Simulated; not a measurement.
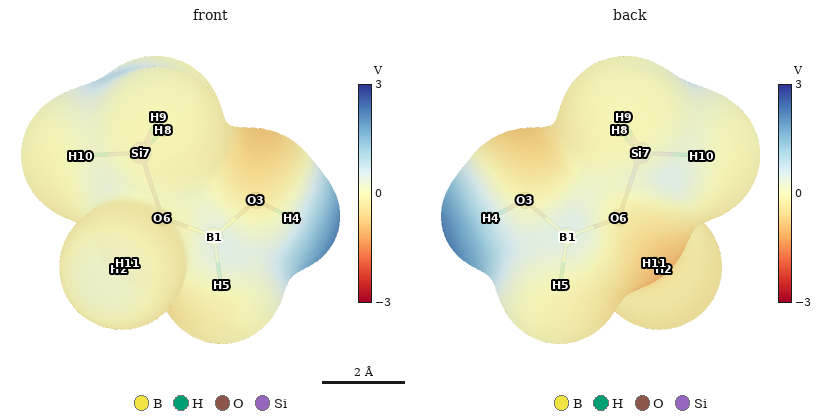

*BH$_{5}$O$_{2}$Si···H$_{2}$. The molecular electrostatic potential painted on the density surface at 0.001 e/bohr³, seen from the front and from behind; the colour scale runs from red (negative) to blue (positive).*

Level of theory: RKS PBE-D4/def2-SVP.

```xyz
11

B     0.3578    0.5872   -0.3532
H    -1.3944   -0.9394    2.8109
O     1.7004    0.4999   -0.6096
H     1.8909   -0.0325   -1.4014
H    -0.4787    0.0498   -1.0610
O    -0.0595    1.3018    0.7337
Si    0.8758    2.1541    1.8692
H     1.7804    1.2152    2.6183
H     1.6899    3.2213    1.1912
H    -0.1019    2.7855    2.8153
H    -1.2152   -0.4318    2.2611
```

> Which sites attract a positive test charge, and which a negative one?

A positive charge is drawn to the negative regions and a negative charge to the positive ones. The most negative region (about −1.0 V) lies over O6, the most positive (about +2.2 V) over H4. O6 is a likely acceptor of a hydrogen bond.

Cost: the PBE-D4/def2-SVP relaxation behind this (11 atoms in its input) took 29 s of wall time on 2 threads of AMD EPYC 9B14 (Zen 4), with a peak memory of 0.15 GiB. The host was shared, so the time is rough. The program was a development build.
